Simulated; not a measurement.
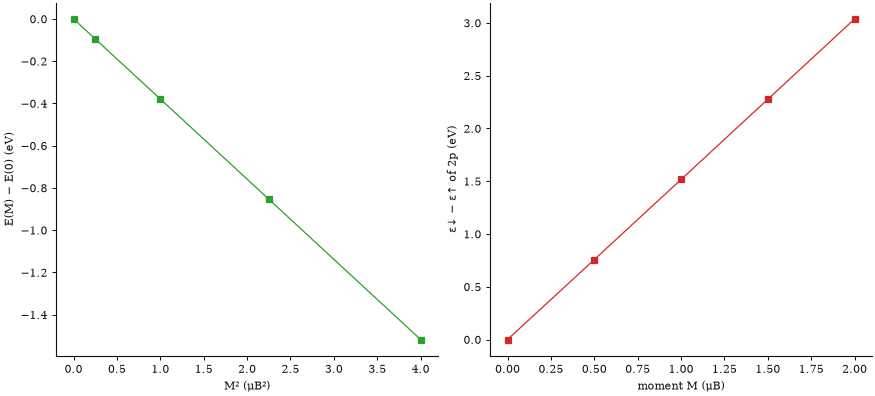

For O in [He] 2s2 2p4, the spin moment of the 2p shell is fixed at a series of values. Computed with the in-house radial solver: non-relativistic Kohn-Sham, PBE, spin-polarised, spherical densities, point nucleus. The plot shows the energy and the exchange splitting.

What is the spin-polarisation energy, and which exchange integral follows?

The energy falls with the moment, to −1.52 eV at M = 2 μB, the largest moment run, in line with Hund's first rule (at fractional spins the functional's fractional-spin error adds to the fall). A fit E = −I M²/4 gives an exchange integral I of about 1.5 eV, and the exchange splitting grows nearly in proportion to M, to 3.04 eV (1.5 eV per μB).

Timing: 5 timed runs behind this took 0.08 s of wall time each, on one thread (processor not recorded).
